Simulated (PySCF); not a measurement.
System: C₄H₈F₂ (1,1-difluoro-2-methylpropane), SMILES CC(C)C(F)F.

Vertical TDDFT excitations, PBE0/aug-cc-pVDZ with PySCF 2.14.0, at a PBE0-D3(BJ)/def2-SVP geometry (no frequency check), gas phase.

> Predict the low-lying singlet excitations and the spectrum.

The lowest singlet lies at 8.04 eV (154 nm, f = 0.034); the brightest of the first 10 is S7 at 9.16 eV (135 nm), f = 0.051, mainly HOMO−1 → LUMO+1 (92 %). No singlet lies below 3.1 eV (beyond 400 nm), so at this level no vertical transition falls in the visible.


```tsv
state	E (eV)	λ (nm)	f	main character
S1	8.04	154	0.034	HOMO → LUMO (97 %)
S2	8.57	145	0.009	HOMO−1 → LUMO (80 %)
S3	8.62	144	0.014	HOMO → LUMO+1 (74 %)
S4	8.72	142	0.002	HOMO → LUMO+2 (90 %)
S5	8.74	142	0.043	HOMO−2 → LUMO (91 %)
S6	8.83	140	0.010	HOMO → LUMO+3 (93 %)
S7	9.16	135	0.051	HOMO−1 → LUMO+1 (92 %)
S8	9.25	134	0.037	HOMO−1 → LUMO+2 (93 %)
S9	9.33	133	0.013	HOMO−2 → LUMO+1 (94 %)
S10	9.41	132	0.031	HOMO → LUMO+4 (79 %)
```

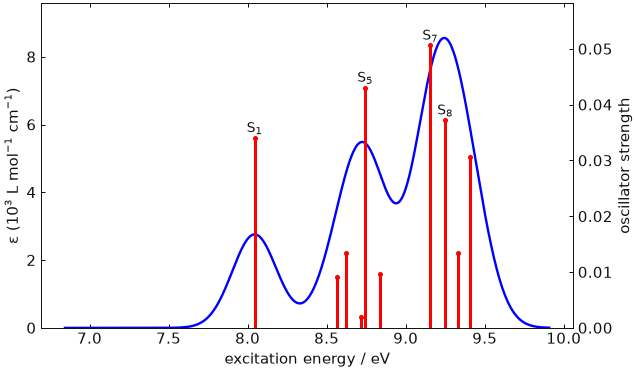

The lowest 10 singlet states are shown; each is broadened by a Gaussian of 1/e half-width 0.20 eV. Sticks give oscillator strengths (right axis).

Known limits of this run: states above the negative HOMO energy depend on the basis; one conformer of a flexible molecule; core orbitals are frozen in the response.

Run time: the TDDFT PBE0/aug-cc-pVDZ run behind this (14 atoms in its input) took 39 s of wall time on one thread of Arm Neoverse V2, with a peak memory of 0.8 GiB. The host was shared with other jobs.
